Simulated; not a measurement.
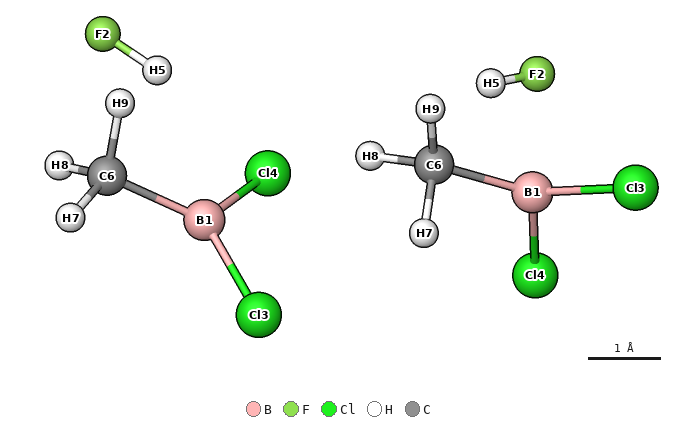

Two geometries of CH$_{4}$BCl$_{2}$F (started from a transition state, displaced along its imaginary mode), drawn at one scale. One is the start of a relaxation, the other its converged end. A ball-and-stick model, seen at a tilt.

Theory: RKS PBE0-D4/def2-TZVP. Set-up: force threshold 0.005 eV/Å; at most 200 steps.

Which of the two is the end point?

Answer. The left one is the relaxed one. Cl3 moves most after the best rigid fit: 1.87 Å. Largest moves by element: Cl 1.87 Å, F 1.74 Å, H 1.21 Å, B 0.64 Å, C 0.38 Å. Among the contacts that change: B1–F2 1.864 → 3.748 Å, B1–H5 1.683 → 3.045 Å, F2–H5 0.784 → 0.929 Å, B1–Cl3 1.786 → 1.742 Å. Among the angles between lasting bonds that change: B1–C6–H7 94.4° → 112.8°, B1–C6–H9 119.5° → 108.7°, B1–C6–H8 120.8° → 111.5°. After 68 accepted moves (84 points after the start) the energy has fallen by 186.5 kJ/mol. Largest force component: 12 eV/Å at the start, 0.0028 eV/Å at the end. The line search rejected the trial steps at points 9, 14, 17, 20, 24, 30, 32, 39 and more of the run, counted from 0. The forces were under the threshold at step 78 (counted from 0), but the run went on from there. The run took about 8 core-minutes on a shared host.
